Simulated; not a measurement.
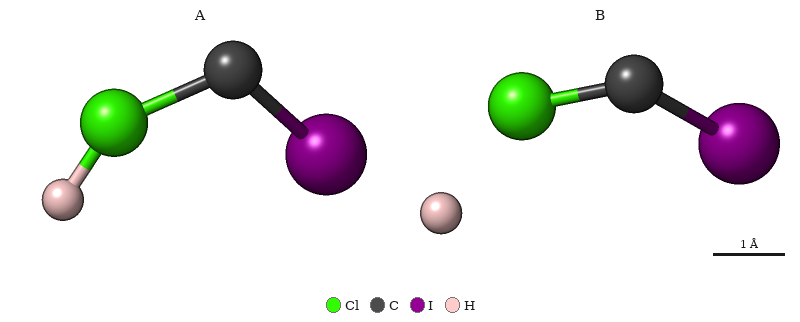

Two geometries of CHClI (charge −1), drawn at one scale. One is the start of a relaxation, the other its converged end. The picture is a ball-and-stick view, seen from a free direction.

These are results of RKS PBE-D4/def2-SVPD, not measurements. Set-up: force threshold 0.03 eV/Å; at most 250 steps.

**Which geometry has the lower energy?**

Structure B is the relaxed one. The largest move after the best rigid fit is that of the H atom, 0.45 Å. Largest moves by element: H 0.45 Å, Cl 0.41 Å, I 0.25 Å, C 0.23 Å. Some distances before and after: Cl–H 1.330 → 1.945 Å, C–Cl 1.855 → 1.710 Å, C–I 2.287 → 2.342 Å. Bonds break: Cl–H (1.33 → 1.95 Å). Bond angles that change, for instance: Cl–C–I 106.4° → 108.6°. The energy falls by 29.1 kcal/mol in 9 accepted moves (10 points after the start). The largest force component goes from 2.8 to 0.008 eV/Å. The line search rejected the trial step at point 5 of the run, counted from 0.

The run behind this (4 atoms in its input) took 17 s on 2 threads of Arm Neoverse V2. Launch command: `dft run in.yaml --threads 2 --pin off --events-out ev --progress --plain --max-ram 4352MiB`. The host was shared, and the program was a development build.
